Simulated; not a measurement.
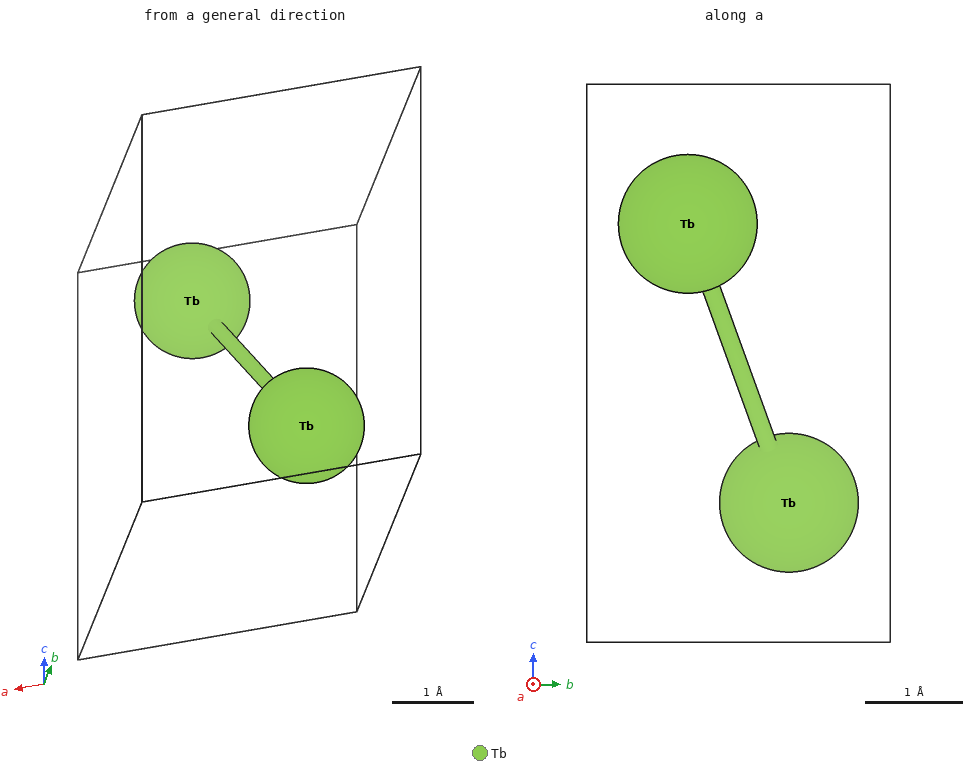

We look at a ball-and-stick model of the crystal from a general direction and along the a axis. The wireframe shows the conventional unit cell.

Q: Count the atoms in the cell.

A: 2 (terbium), counting shared atoms by their share.

Q: Which of the Bravais lattices applies?

A: Primitive hexagonal.

Q: Which of the 230 space groups is it?

A: P6_3/mmc (No. 194), with Tb on 2c.

Its origin is the standard structure of this element. Earlier steps of the study may have refined or changed the cell and positions. The program was used for an electronic-structure calculation on it.

The r2SCAN single point behind this (4 atoms in its input) took 2.4 min of wall time on 8 threads (processor not recorded). The program was a development build.
